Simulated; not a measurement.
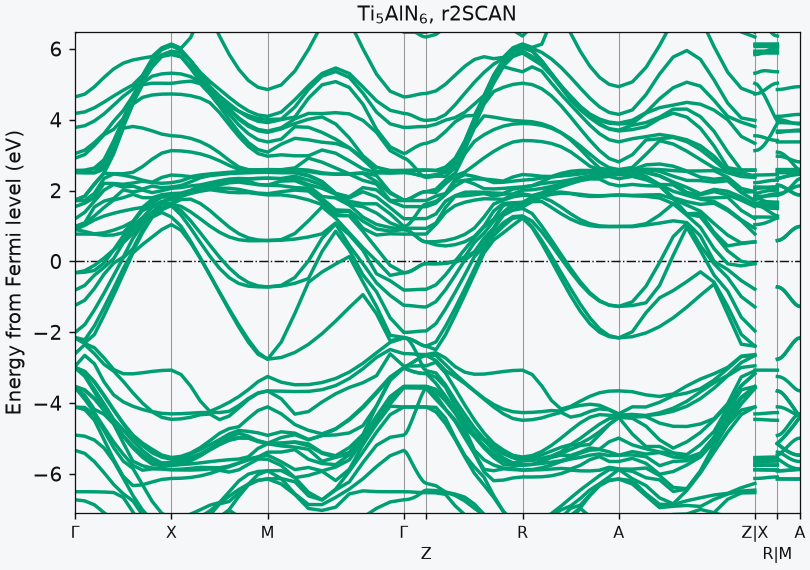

Band structure. Energies are counted from the Fermi level.

### Which Bravais lattice do the labels of the path belong to?

A primitive tetragonal lattice: the path Γ–X–M–Γ–Z–R–A–Z|X–R|M–A runs through the special points of its Brillouin zone.

Calculation on Ti$_{5}$AlN$_{6}$, space group P4/mmm (No. 123), 12 atoms in the cell.

DFT r2SCAN, scalar-relativistic, plane waves, PAW, no spin polarisation, 12×12×4 k mesh, 500 eV cutoff.

### Does this material conduct, going by its bands?

A metal: 7 bands cross the Fermi level along this path.

### Which levels at M lie nearest to the Fermi level?

At M the nearest levels lie 0.72 eV below and 0.59 eV above the Fermi level.

The structure is an invented one, so it need not be a known or stable phase. The electron count is odd and the run has no spin polarisation, so a magnetic state may lie lower.

The r2SCAN single point behind this (12 atoms in its input) took 52 s of wall time on 4 threads of Intel Xeon Platinum 8259CL (Skylake/Cascade Lake), with a peak memory of 1.4 GiB. The host was shared, and the program was a development build.
